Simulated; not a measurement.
A series of calculations on CH6OSi

Part 1: Relaxation

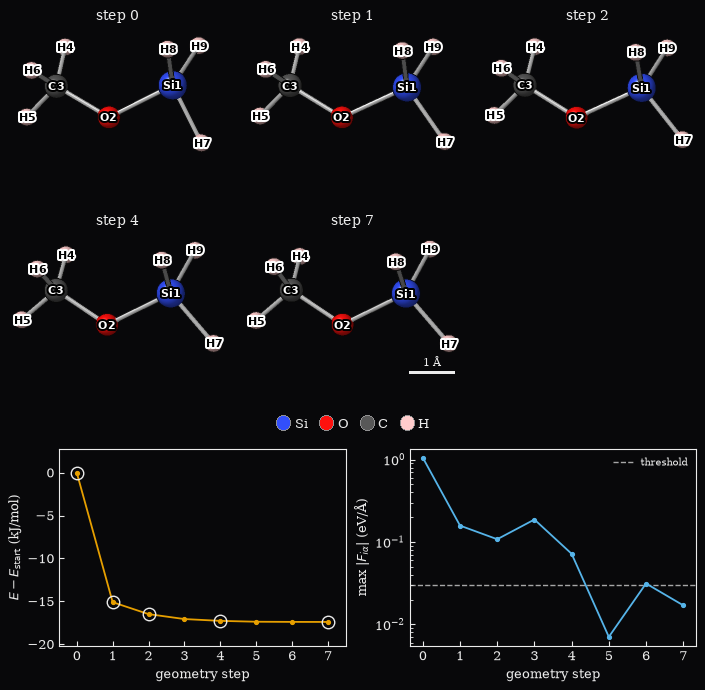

Frames of a relaxation of CH6OSi, marked on the history of the run. Style: ball-and-stick. Shown at a tilt.

The run was meant to prepare an end point of a later path (reaction) calculation, from a guessed geometry; whether the relaxed structure still is that end point isn't judged here.

These are results of RKS revPBE-D4/def2-SVP, not measurements. (no spin polarisation; force threshold 0.03 eV/Å; at most 50 steps)

### Describe the path.

After 7 geometry steps the energy has fallen by 17.4 kJ/mol. Largest force component: 1.1 eV/Å at the start, 0.017 eV/Å at the end. H7 moves most after the best rigid fit: 0.30 Å. Largest moves by element: H 0.30 Å, O 0.12 Å, Si 0.08 Å, C 0.04 Å. Some distances before and after: Si1–H7 1.460 → 1.498 Å, Si1–O2 1.674 → 1.685 Å, O2–C3 1.425 → 1.419 Å. Among the angles between lasting bonds that change: O2–Si1–H7 91.6° → 106.1°, H7–Si1–H9 115.6° → 110.3°, H7–Si1–H8 114.9° → 110.2°. From step 0 to 1: H7 moves most (0.19 Å), energy −15.1 kJ/mol. From step 1 to 2: H7 moves most (0.08 Å), energy −1.39 kJ/mol. From step 2 to 4: H6 moves most (0.16 Å), energy −0.79 kJ/mol. From step 4 to 7: H atoms move most (0.07 Å), energy −0.13 kJ/mol.

Part 2: Relaxation

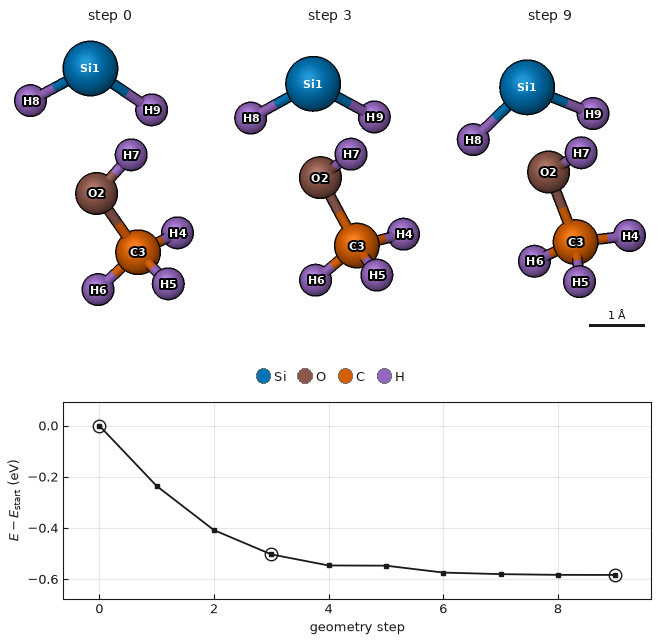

Frames of a relaxation of CH6OSi, marked on the history of the run. Style: ball-and-stick. Shown from a free direction.

The run was meant to prepare an end point of a later path (reaction) calculation, from a guessed geometry; whether the relaxed structure still is that end point isn't judged here.

Theory: RKS revPBE-D4/def2-SVP. Settings: no spin polarisation; force threshold 0.03 eV/Å; at most 50 steps.

Question: What happens along the run?

Answer: The atom that moves furthest after the best rigid fit is H8 (0.80 Å). By element the largest moves are H 0.80 Å, O 0.51 Å, Si 0.38 Å, C 0.24 Å. Among the contacts that change: Si1–O2 2.853 → 2.061 Å, O2–C3 1.433 → 1.449 Å, O2–H7 0.992 → 0.977 Å, Si1–H9 1.551 → 1.558 Å. Over 9 geometry steps the energy falls by 0.584 eV. Largest force component: 1.1 eV/Å at the start, 0.0083 eV/Å at the end. From step 0 to 3: O2 moves most (0.43 Å), energy −0.503 eV. From step 3 to 9: H atoms move most (0.41 Å), energy −0.080 eV.

Limits of the set-up: the start holds two separate molecules, 2.6 Å apart at their closest, whose relative position is a soft coordinate.

Part 3: Path

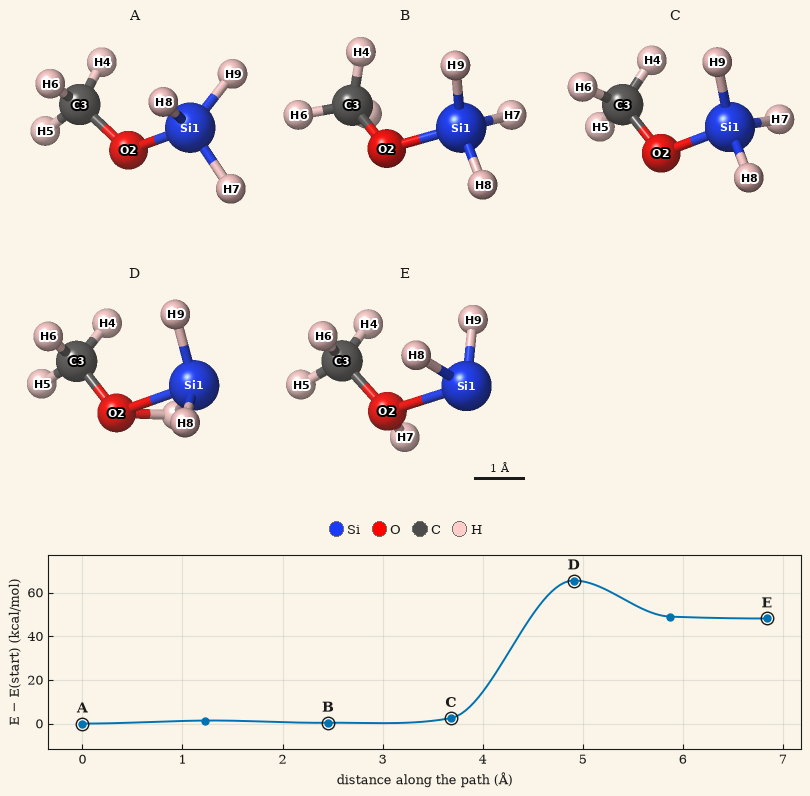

A search for the minimum-energy path of CH₆OSi by the nudged elastic band. Images are numbered from 0 (start) to 6 (end). Frames A to E are images 0, 2, 3, 4, 6. The picture is a ball-and-stick view, seen at a tilt.

All numbers below come from RKS revPBE-D4/def2-SVP. Run with 5 movable images; climbing image; force threshold 0.05 eV/Å; iteration limit 60; starting path through a guess of the saddle point.

### Read off the barrier and say what moves.

The path has more than one stage, and so few images may leave a stage unresolved. Breaking: Si1–H7 (1.50 → 1.65 at the top → 2.53 Å). Forming: O2–H7 (2.55 → 1.30 at the top → 0.98 Å). Forward barrier 65.5 kcal/mol, backward barrier 17.4 kcal/mol, with image 4 at the top; the reaction energy is +48.1 kcal/mol. The band converged in 17 iterations. The largest component of the band force went from 5.4 to 0.037 eV/Å. The climbing image converged on the top of the path. Its vibrational analysis gives one imaginary mode (1301i cm⁻¹), as a transition state must have.

Wall-clock times: revPBE-D4/def2-SVP relaxation (2 runs, 9 atoms), 8.8 to 11 s each; revPBE-D4/def2-SVP vibrational analysis, 31 s; revPBE-D4/def2-SVP path search (9 atoms), 83 s. They ran on one thread of AMD EPYC 9R45 (Zen 5). Launch command: `dft run input.yaml --threads 1 --pin off --max-ram 2048MiB --backend cpu --events-out ev --progress --plain --runs-dir out`. The times give a sense of scale, and aren't a controlled comparison. The hosts were shared, so the times are rough. The program was a development build.
